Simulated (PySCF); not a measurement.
**singlet CaH+ at 5 levels**

We compute a comparison of 5 runs (HF/STO-3G, HF/3-21G, B3LYP/6-31G*, SCS-MP2/def2-TZVPP, CCSDT(Q)/def2-TZVPP) of singlet CaH+. Input form: a Python script.

The calculation is run with PySCF 2.14.0.

### 1 Starting point

CaH+: 2 atoms, total charge +1, spin state singlet. As SMILES of the parent species, `[CaH]`. Geometry: a GFN2-xTB relaxation, a rough one for these elements and not checked as a minimum. That shape belongs to the parent species and isn't relaxed for this state.

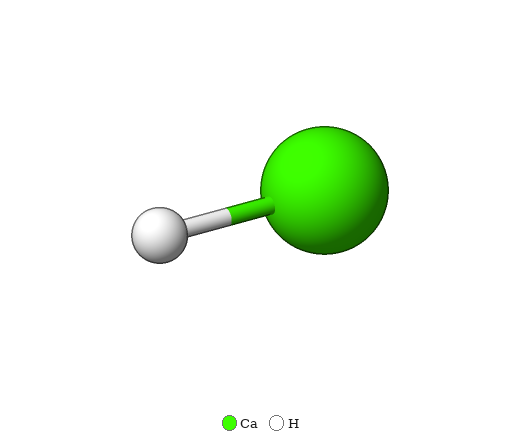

The structure, seen from a chosen angle (calcium green, hydrogen white).

### 2 A single-point energy at HF/STO-3G (run 1)

calc.py reads:

```python
from pyscf import gto

system = gto.M(
    atom=[
    ('Ca', (0.000000, 0.000000, 0.000000)),
    ('H', (0.000000, 0.000000, 2.029880)),
],
    verbose=4,
    charge=1,
    max_memory=1860,
    basis='sto-3g',
)

hf = system.RHF()
hf.conv_tol = 1e-10
hf.kernel()
if not hf.converged:
    hf = hf.newton().run(hf.mo_coeff, hf.mo_occ)

etot = hf.e_tot
print('E = %.10f Eh' % etot)
```

The run is started by

```bash
OMP_NUM_THREADS=1 python calc.py
```

The log of the run:

```text
PySCF version 2.14.0

[INPUT] num. atoms = 2
[INPUT] num. electrons = 20
[INPUT] charge = 1
[INPUT] spin (= nelec alpha-beta = 2S) = 0
[INPUT] symmetry False subgroup None
[INPUT] Mole.unit = angstrom
[INPUT] Symbol           X                Y                Z      unit          X                Y                Z       unit  Magmom
[INPUT]  1 Ca     0.000000000000   0.000000000000   0.000000000000 AA    0.000000000000   0.000000000000   0.000000000000 Bohr   0.0
[INPUT]  2 H      0.000000000000   0.000000000000   2.029880000000 AA    0.000000000000   0.000000000000   3.835917265732 Bohr   0.0

nuclear repulsion = 5.21387678995803
number of shells = 8
number of NR pGTOs = 42
number of NR cGTOs = 14
basis = sto-3g
ecp = {}

******** <class 'pyscf.scf.hf.RHF'> ********
method = RHF
initial guess = minao
damping factor = 0
level_shift factor = 0
DIIS = <class 'pyscf.scf.diis.CDIIS'>
diis_start_cycle = 1
diis_space = 8
diis_damp = 0
SCF conv_tol = 1e-10
SCF conv_tol_grad = None
SCF max_cycles = 50
direct_scf = True
direct_scf_tol = 1e-13
Set gradient conv threshold to 1e-05
Initial guess from minao.
init E= -669.897858551922
  HOMO = -0.321414341546381  LUMO = -0.0478138432249733  gap/eV = 7.44505
cycle= 1 E= -670.321989848513  delta_E= -0.424  |g|= 0.0816  |ddm|= 1.82
  HOMO = -0.507298984892984  LUMO = -0.15001834560508  gap/eV = 9.72210
cycle= 2 E= -670.331587676083  delta_E= -0.0096  |g|= 0.028  |ddm|= 0.318
  HOMO = -0.483960682787512  LUMO = -0.148526048404524  gap/eV = 9.12764
cycle= 3 E= -670.332635690345  delta_E= -0.00105  |g|= 0.00561  |ddm|= 0.114
  HOMO = -0.486160589071479  LUMO = -0.148224790384236  gap/eV = 9.19570
cycle= 4 E= -670.332696044165  delta_E= -6.04e-05  |g|= 0.000736  |ddm|= 0.0308
  HOMO = -0.485785374000793  LUMO = -0.148430725346817  gap/eV = 9.17989
cycle= 5 E= -670.332697088392  delta_E= -1.04e-06  |g|= 3.64e-05  |ddm|= 0.00452
  HOMO = -0.4857741044799  LUMO = -0.148433566466625  gap/eV = 9.17950
cycle= 6 E= -670.332697089223  delta_E= -8.3e-10  |g|= 3.23e-06  |ddm|= 0.000113
  HOMO = -0.485774399249966  LUMO = -0.148433363981346  gap/eV = 9.17952
cycle= 7 E= -670.332697089229  delta_E= -6.48e-12  |g|= 2.81e-07  |ddm|= 7.86e-06
  HOMO = -0.48577442970543  LUMO = -0.148433362978192  gap/eV = 9.17952
Extra cycle  E= -670.332697089229  delta_E= 2.27e-13  |g|= 6.7e-08  |ddm|= 4.54e-07
converged SCF energy = -670.332697089229
E = -670.3326970892 Eh
```

Run time: 0.7 s. Hardware: 1 thread of Arm Neoverse V1, shared host; peak memory 0.12 GiB.

### 3 The energy at HF/3-21G (run 2)

calc.py reads:

```python
from pyscf import gto

mol = gto.Mole()
mol.atom = [
    ('Ca', (0.000000, 0.000000, 0.000000)),
    ('H', (0.000000, 0.000000, 2.029880)),
]
mol.verbose = 4
mol.max_memory = 1860
mol.charge = 1
mol.basis = '3-21g'
mol.spin = 0
mol.build()

mf = mol.RHF()
mf.conv_tol = 1e-10
mf.kernel()
if not mf.converged:
    mf = mf.newton().run(mf.mo_coeff, mf.mo_occ)

e_final = mf.e_tot
print('E(%s) = %.9f' % ('HF', e_final))
```

The run is started by

```bash
OMP_NUM_THREADS=1 python calc.py
```

The log of the run:

```text
PySCF version 2.14.0

[INPUT] num. atoms = 2
[INPUT] num. electrons = 20
[INPUT] charge = 1
[INPUT] spin (= nelec alpha-beta = 2S) = 0
[INPUT] symmetry False subgroup None
[INPUT] Mole.unit = angstrom
[INPUT] Symbol           X                Y                Z      unit          X                Y                Z       unit  Magmom
[INPUT]  1 Ca     0.000000000000   0.000000000000   0.000000000000 AA    0.000000000000   0.000000000000   0.000000000000 Bohr   0.0
[INPUT]  2 H      0.000000000000   0.000000000000   2.029880000000 AA    0.000000000000   0.000000000000   3.835917265732 Bohr   0.0

nuclear repulsion = 5.21387678995803
number of shells = 11
number of NR pGTOs = 42
number of NR cGTOs = 19
basis = 3-21g
ecp = {}

******** <class 'pyscf.scf.hf.RHF'> ********
method = RHF
initial guess = minao
damping factor = 0
level_shift factor = 0
DIIS = <class 'pyscf.scf.diis.CDIIS'>
diis_start_cycle = 1
diis_space = 8
diis_damp = 0
SCF conv_tol = 1e-10
SCF conv_tol_grad = None
SCF max_cycles = 50
direct_scf = True
direct_scf_tol = 1e-13
Set gradient conv threshold to 1e-05
Initial guess from minao.
init E= -673.339985853335
  HOMO = -0.338280412912391  LUMO = -0.101228719012506  gap/eV = 6.45051
cycle= 1 E= -673.718357442659  delta_E= -0.378  |g|= 0.0873  |ddm|= 1.33
  HOMO = -0.524900999216107  LUMO = -0.206166713978936  gap/eV = 8.67320
cycle= 2 E= -673.729409170708  delta_E= -0.0111  |g|= 0.0271  |ddm|= 0.317
  HOMO = -0.498221146137482  LUMO = -0.203718493462059  gap/eV = 8.01383
cycle= 3 E= -673.730271827391  delta_E= -0.000863  |g|= 0.00434  |ddm|= 0.114
  HOMO = -0.50038052966523  LUMO = -0.203892505463932  gap/eV = 8.06785
cycle= 4 E= -673.730311123613  delta_E= -3.93e-05  |g|= 0.00101  |ddm|= 0.0222
  HOMO = -0.500197255225621  LUMO = -0.204052329322109  gap/eV = 8.05851
cycle= 5 E= -673.730313412846  delta_E= -2.29e-06  |g|= 0.000123  |ddm|= 0.00652
  HOMO = -0.500205209872459  LUMO = -0.204067226353226  gap/eV = 8.05832
cycle= 6 E= -673.73031343689  delta_E= -2.4e-08  |g|= 9.97e-06  |ddm|= 0.000998
  HOMO = -0.500201975052825  LUMO = -0.20407051513526  gap/eV = 8.05815
cycle= 7 E= -673.730313437036  delta_E= -1.46e-10  |g|= 8.76e-07  |ddm|= 7.07e-05
  HOMO = -0.500201443895945  LUMO = -0.204070803825126  gap/eV = 8.05813
cycle= 8 E= -673.730313437036  delta_E= -4.55e-13  |g|= 4.41e-08  |ddm|= 4.84e-06
  HOMO = -0.500201432170175  LUMO = -0.204070802677235  gap/eV = 8.05812
Extra cycle  E= -673.730313437036  delta_E=    0  |g|= 9.1e-09  |ddm|= 1.38e-07
converged SCF energy = -673.730313437036
E(HF) = -673.730313437
```

Wall time 0.7 s (1 thread of Arm Neoverse V1, shared host); peak memory 0.12 GiB.

### 4 A single-point energy at B3LYP/6-31G(d) (spherical functions) (run 3)

input.xyz reads:

```xyz
2

Ca     0.000000     0.000000     0.000000
H      0.000000     0.000000     2.029880
```

run.py reads:

```python
from pyscf import gto, dft

molecule = gto.Mole()
molecule.atom = 'input.xyz'
molecule.charge = 1
molecule.max_memory = 1860
molecule.basis = '6-31g*'
molecule.verbose = 3
molecule.build()

mf = dft.RKS(molecule)
mf.xc = 'b3lyp'
mf.grids.level = 5
mf.conv_tol = 1e-10
mf.kernel()
if not mf.converged:
    mf = mf.newton().run(mf.mo_coeff, mf.mo_occ)

etot = mf.e_tot
print('E = %.10f Eh' % etot)
```

The run is started by

```bash
OMP_NUM_THREADS=1 python run.py
```

The log of the run:

```text
converged SCF energy = -677.873792842643
E = -677.8737928426 Eh
```

Run time: 1.6 s. Hardware: 1 thread of Arm Neoverse V1, shared host; peak memory 0.18 GiB.

Run 4 isn't shown in full; the table further down has it.

### 5 The energy at CCSDT(Q)/def2-TZVPP (run 5)

job.py reads:

```python
from pyscf import gto, scf, cc

mol = gto.Mole()
mol.atom = 'Ca 0.000000 0.000000 0.000000; H 0.000000 0.000000 2.029880'
mol.max_memory = 1860
mol.charge = 1
mol.verbose = 3
mol.spin = 0
mol.basis = 'def2-tzvpp'
mol.build()

mf = scf.RHF(mol)
mf.conv_tol = 1e-10
mf.kernel()
if not mf.converged:
    mf = mf.newton().run(mf.mo_coeff, mf.mo_occ)

mycc = cc.CCSDT(mf, frozen=5)
mycc.kernel()
e_bracket, e_q = mycc.ccsdt_q()
e_tot = mycc.e_tot + e_q
print('E(%s) = %.9f' % ('CCSDT(Q)', e_tot))
```

The run is started by

```bash
OMP_NUM_THREADS=1 python job.py
```

The log of the run:

```text
converged SCF energy = -677.100767916126
_make_eris_incore_RCCSDT

WARN: A large `blksize` is being used, which may cause large memory consumption
      for storing contraction intermediates. If memory is sufficient, consider using
      `pyscf.cc.rccsdt_highm.RCCSDT` instead.

WARN: A large `blksize_oovv` is being used, which may cause large memory consumption
      for storing contraction intermediates. If memory is sufficient, consider using
      `pyscf.cc.rccsdt_highm.RCCSDT` instead.

WARN: A large `blksize_oooo` is being used, which may cause large memory consumption
      for storing contraction intermediates. If memory is sufficient, consider using
      `pyscf.cc.rccsdt_highm.RCCSDT` instead.

RCCSDT converged
E(RCCSDT) = -677.3248420676873   E_corr = -0.2240741515608632
E_corr(same-spin) = -0.0503637753655757
E_corr(oppo-spin) = -0.173710376195287
_make_eris_incore_RCCSDT
E(CCSDT(Q)) = -677.325093072
```

It took 2.2 min on 1 thread of Arm Neoverse V1, shared host; peak memory 0.73 GiB.

### 6 The series

| run | level | integration grid | frozen core orbitals | energy (Eh) | HOMO energy (eV) | LUMO energy (eV) | HOMO–LUMO gap (eV) | wall time |
| --- | --- | --- | --- | --- | --- | --- | --- | --- |
| 1 | HF/STO-3G | – | – | -670.332697 | -13.22 | -4.04 | 9.18 | 0.7 s |
| 2 | HF/3-21G | – | – | -673.730313 | -13.61 | -5.55 | 8.06 | 0.7 s |
| 3 | B3LYP/6-31G* (spherical functions) | 5 | – | -677.873793 | -11.48 | -7.82 | 3.66 | 1.6 s |
| 4 | SCS-MP2/def2-TZVPP | – | 5 | -677.292980 | -13.92 | -5.27 | 8.65 | 0.88 s |
| 5 | CCSDT(Q)/def2-TZVPP | – | 5 | -677.325093 | -13.92 | -5.27 | 8.65 | 2.2 min |

### 7 What came out

```
                                          quantity          value
                               run 5: total energy  -677.32509 Eh
        run 5: HOMO energy (Hartree–Fock orbitals)      -13.92 eV
        run 5: LUMO energy (Hartree–Fock orbitals)       -5.27 eV
      run 5: HOMO–LUMO gap (Hartree–Fock orbitals)        8.65 eV
run 5: correlation energy (5 core orbitals frozen)     -224.3 mEh
                              run 5: T1 diagnostic          0.018
```

**Reading.** Over runs 1, 2, 3 the HOMO–LUMO gap runs from 3.66 eV (B3LYP/6-31G*) to 9.18 eV (HF/STO-3G). The two ends differ in method and basis. In run 1 the basis is minimal, so the values are rough. All runs together took 2.2 min, the longest 2.2 min.
